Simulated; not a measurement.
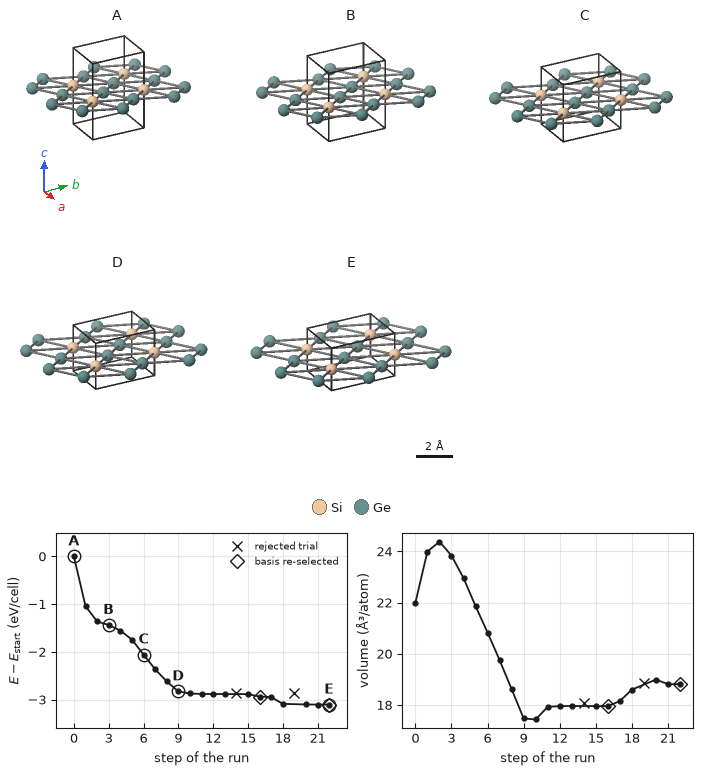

Frames of a relaxation of crystalline SiGe$_{2}$ (a generated structure, set up in P6/mmm) (coarse preliminary run), marked on the history of the run. Style: ball-and-stick. Shown: the cell of the calculation, slightly off an axis.

These are results of an electronic-structure code, DFT PBE, scalar-relativistic, plane waves, PAW, not measurements. Settings: plane-wave cutoff 420 eV; k-point mesh 6 × 6 × 4; occupations gaussian; smearing width 0.1 eV; no spin polarisation; cell and atoms relaxed; force threshold 0.04 eV/Å; at most 70 steps.

> What happens along the run?

After 18 accepted moves (22 points after the start) the energy has fallen by 3.103 eV per cell of the calculation. All forces vanish by symmetry, so only the cell relaxes. Pressure: 24.66 GPa at the start and 0.01 GPa at the end. The line search rejected the trial steps at points 14, 19 of the run, counted from 0. At 2 points the geometry stayed and the basis and grid were re-selected for the new cell (energy shift of 52.5 meV per cell of the calculation at most each time). No atom moves by more than 0.005 Å relative to the cell. The drawn cell changes as follows: a = b 4.149 → 5.138 Å (+23.8 %), c 4.426 → 2.469 Å (−44.2 %); the volume changes by −14.4 %. Among the contacts that change: Ge–Ge 4.426 → 2.469 Å, Si–Si 4.426 → 2.469 Å, Ge–Ge 2.396 → 2.967 Å, Ge–Si 2.396 → 2.967 Å. The space group stays P6/mmm (No. 191). Energy changes below include the shifts from bases selected anew. From step 0 to 3: volume +8.4 %, energy −1.436 eV per cell of the calculation. From step 3 to 6: volume −12.6 %, energy −0.619 eV per cell of the calculation. From step 6 to 9: volume −16.1 %, energy −0.772 eV per cell of the calculation. From step 9 to 22: volume +7.7 %, energy −0.276 eV per cell of the calculation.

```tsv
step	E − E(0), meV/atom	pressure, GPa	volume, Å³/atom	note
0	0.00	24.66	21.994	
1	-346.95	9.61	23.997	
2	-453.68	2.73	24.384	
3	-478.63	0.44	23.839	
4	-517.44	-1.23	22.962	
5	-580.18	-1.71	21.867	
6	-684.80	-2.02	20.832	
7	-787.73	-1.77	19.757	
8	-872.29	-1.17	18.623	
9	-942.30	3.40	17.476	
10	-956.46	2.84	17.438	
11	-959.93	0.11	17.932	
12	-960.43	0.05	17.956	
13	-960.74	0.02	17.964	
14	-954.45	-0.06	18.089	rejected
15	-960.87	0.00	17.958	
16	-978.38	1.53	17.958	same geometry, new basis
17	-981.83	0.84	18.155	
18	-1029.02	0.14	18.604	
19	-955.56	4.28	18.878	rejected
20	-1033.23	-0.59	18.995	
21	-1033.91	-0.03	18.817	
22	-1034.35	0.01	18.817	same geometry, new basis
```

Time and hardware: the PBE cell relaxation behind this (3 atoms in its input) took 41 s on one thread of Arm Neoverse V1, with a peak memory of 0.33 GiB. Launch command: `dft run input.yaml --threads 1 --pin off --max-ram 2560MiB --backend cpu --events-out ev --progress --plain --runs-dir out`. The host was shared, so the time is rough. The program was a development build.
